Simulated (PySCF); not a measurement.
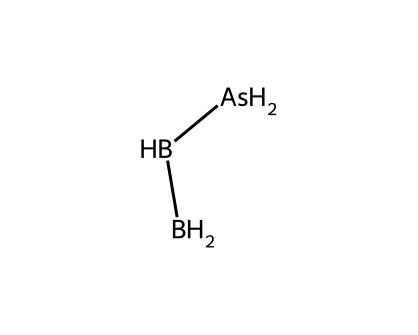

The drawing above gives the connectivity. The computed structure is the end point of a PBE0-D3(BJ)/def2-SVP optimisation. No frequency run is at hand to confirm it as a minimum.

Describe the 3D structure.

The molecule is AsB₂H₅. Its SMILES string is `BB[AsH2]`. It has no ring. Among its groups: B–H bond. The point group is C1. Coordination: 2 B trigonal planar; 1 As trigonal pyramidal.

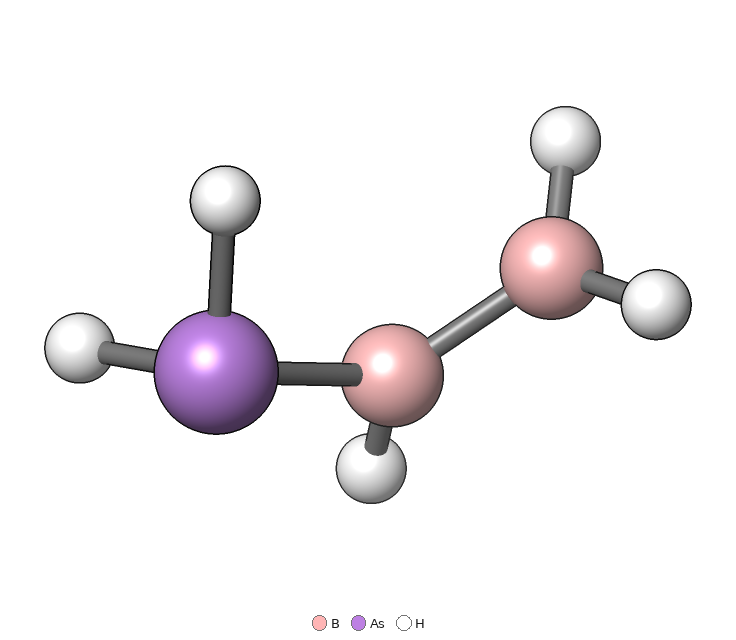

The PBE0-D3(BJ)/def2-SVP geometry optimisation behind this (8 atoms in its input) needed 18 s on one thread of Arm Neoverse V1, with a peak memory of 0.36 GiB. The host was shared, so the time is rough.
